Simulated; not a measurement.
# Calculations on CH₄NO₂P

### Relaxation

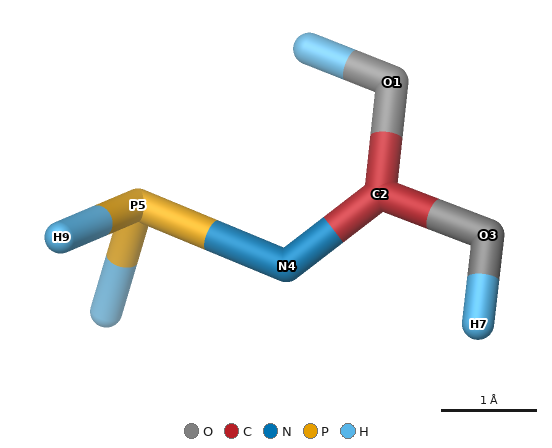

Starting structure of CH₄NO₂P. The picture is a stick view, seen from a free direction.

The run was meant to prepare an end point of a later path (inversion) calculation, from a guessed geometry; whether the relaxed structure still is that end point isn't judged here.

These are results of RKS PBE-D4/def2-SVP, not measurements.

The input:
```yaml
crystal:
  periodic: [false, false, false]
  atoms:
    - { symbol: O, position_ang: [-0.0275, 1.7318, 0.1425] }
    - { symbol: C, position_ang: [0.5819, 0.6437, 0.3883] }
    - { symbol: O, position_ang: [1.691, 0.8767, 1.0296] }
    - { symbol: "N", position_ang: [0.3025, -0.5323, 0.0723] }
    - { symbol: P, position_ang: [-1.2531, -0.817, -0.7916] }
    - { symbol: H, position_ang: [-0.8878, 1.5596, -0.3441] }
    - { symbol: H, position_ang: [2.1703, 0.0168, 1.1976] }
    - { symbol: H, position_ang: [-0.7297, -1.6762, -1.7757] }
    - { symbol: H, position_ang: [-1.7591, -1.8495, 0.0639] }
basis:
  gaussian: { orbitals: def2-SVP }
hamiltonian:
  xc: pbe
  dispersion: d4
relax:
  f_tol: 0.015
  max_steps: 40
```

Run as
```bash
dft run input.yaml --threads 1 --pin off --max-ram 2048MiB --backend cpu --events-out ev --progress --plain --runs-dir out
```

### What does the optimiser find from here?

Over 5 accepted moves (7 points after the start) the energy falls by 35.8 kJ/mol. Largest force component: 3.8 eV/Å at the start, 0.015 eV/Å at the end. The line search rejected the trial steps at points 3, 6 of the run, counted from 0. O3 moves most after the best rigid fit: 0.064 Å. By element the largest moves are O 0.064 Å, P 0.059 Å, N 0.055 Å, H 0.051 Å, C 0.024 Å. Some distances before and after: O1–C2 1.271 → 1.340 Å, N4–P5 1.802 → 1.743 Å, C2–N4 1.249 → 1.295 Å, C2–O3 1.302 → 1.339 Å. Bond angles that change, for instance: C2–O3–H7 109.7° → 104.1°, C2–O1–H6 111.0° → 106.0°, H8–P5–H9 96.3° → 93.1°.

The structure at the end:

```xyz
9

O    -0.0607    1.7743    0.1435
C     0.6050    0.6387    0.3932
O     1.7403    0.9131    1.0487
N     0.2950   -0.5826    0.0939
P    -1.2073   -0.7905   -0.7647
H    -0.8796    1.5088   -0.3449
H     2.1560    0.0355    1.1849
H    -0.7690   -1.6972   -1.7957
H    -1.7911   -1.8465    0.0239
```

After the run, drawn alike:

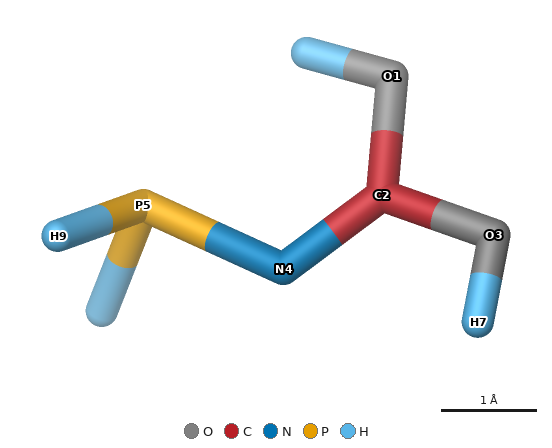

### Relaxation

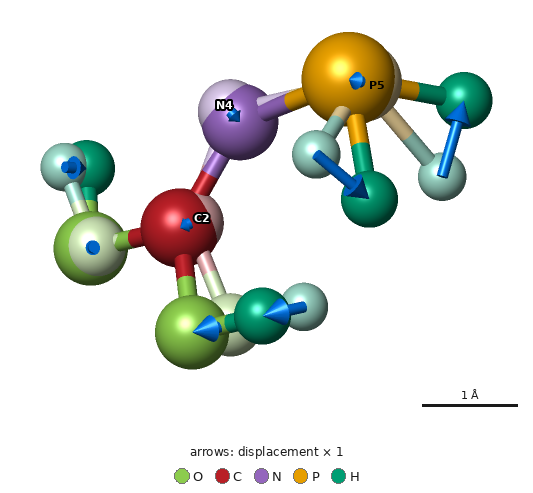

A relaxation of CH4NO2P. The starting structure is drawn faded, the final one solid; blue arrows show the displacements, at their true length. The two geometries are superimposed by the best rigid fit.

Style: ball-and-stick. Shown from a free direction.

The run was meant to prepare an end point of a later path (inversion) calculation, from a guessed geometry; whether the relaxed structure still is that end point isn't judged here.

Level of theory: RKS PBE-D4/def2-SVP.

The input:
```yaml
crystal:
  periodic: [false, false, false]
  atoms:
    - { symbol: O, position_ang: [-0.0275, 1.7318, 0.1425] }
    - { symbol: C, position_ang: [0.5819, 0.6437, 0.3883] }
    - { symbol: O, position_ang: [1.691, 0.8767, 1.0296] }
    - { symbol: "N", position_ang: [0.3025, -0.5323, 0.0723] }
    - { symbol: P, position_ang: [-1.2531, -0.817, -0.7916] }
    - { symbol: H, position_ang: [-0.8878, 1.5596, -0.3441] }
    - { symbol: H, position_ang: [2.1703, 0.0168, 1.1976] }
    - { symbol: H, position_ang: [-1.03976, 0.12838, -1.81208] }
    - { symbol: H, position_ang: [-2.08035, 0.02015, 0.02621] }
basis:
  gaussian: { orbitals: def2-SVP }
hamiltonian:
  xc: pbe
  dispersion: d4
relax:
  f_tol: 0.015
  max_steps: 40
output:
  orbitals: {}
```

Run as
```bash
dft run input.yaml --threads 1 --pin off --max-ram 2048MiB --backend cpu --events-out ev --progress --plain --runs-dir out
```

Which element moves most?

Answer. Hydrogen: up to 0.84 Å, against 0.48 Å for oxygen.

What happened in the run?

Answer. The atom that moves furthest after the best rigid fit is H8 (0.84 Å). By element the largest moves are H 0.84 Å, O 0.48 Å, P 0.18 Å, N 0.15 Å, C 0.12 Å. Some distances before and after: N4–P5 1.802 → 1.720 Å, O1–C2 1.271 → 1.343 Å, P5–H9 1.433 → 1.476 Å, P5–H8 1.407 → 1.449 Å. Among the angles between lasting bonds that change: C2–N4–P5 117.6° → 126.4°, H8–P5–H9 96.3° → 90.4°, N4–P5–H9 97.6° → 102.8°. Among other motions, groups turn about N4–P5 by about 50°. The energy falls by 42.4 kJ/mol in 22 accepted moves (27 points after the start). Largest force component: 3.7 eV/Å at the start, 0.0068 eV/Å at the end. The line search rejected the trial steps at points 3, 17, 18, 21, 22 of the run, counted from 0. The forces were under the threshold at step 19 (counted from 0), but the run went on from there.

### Path

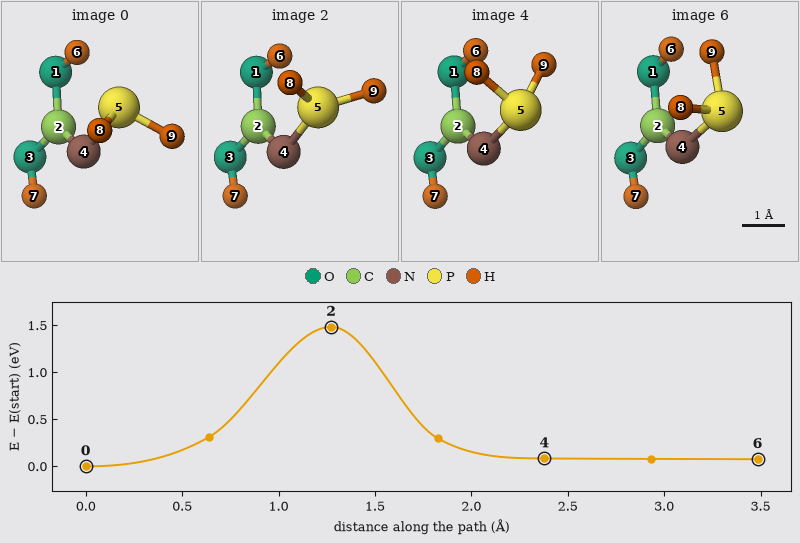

A nudged-elastic-band calculation for CH$_{4}$NO$_{2}$P. Images are numbered from 0 (start) to 6 (end). A ball-and-stick model, seen from a free direction.

Method: RKS PBE-D4/def2-SVP. Set-up: 5 movable images; climbing image; force threshold 0.03 eV/Å; iteration limit 60; starting path through a guess of the saddle point.

Question: Read off the barrier and say what moves.

Answer: Forward barrier 1.48 eV, backward barrier 1.41 eV, with image 2 at the top; the reaction energy is +0.08 eV. The motion is an umbrella inversion at P5. No bond forms or breaks between the ends. Bond angles that change up to the highest image, for instance: H8–P5–H9 93.1° → 117.9°, N4–P5–H8 99.5° → 120.9°. The band is converged. At the top, the vibrational analysis gives one imaginary mode (936i cm⁻¹), as a transition state must have.

The run took 3.6 min on 1 thread of Arm Neoverse V1, with other jobs on the host, peak memory 0.12 GiB.
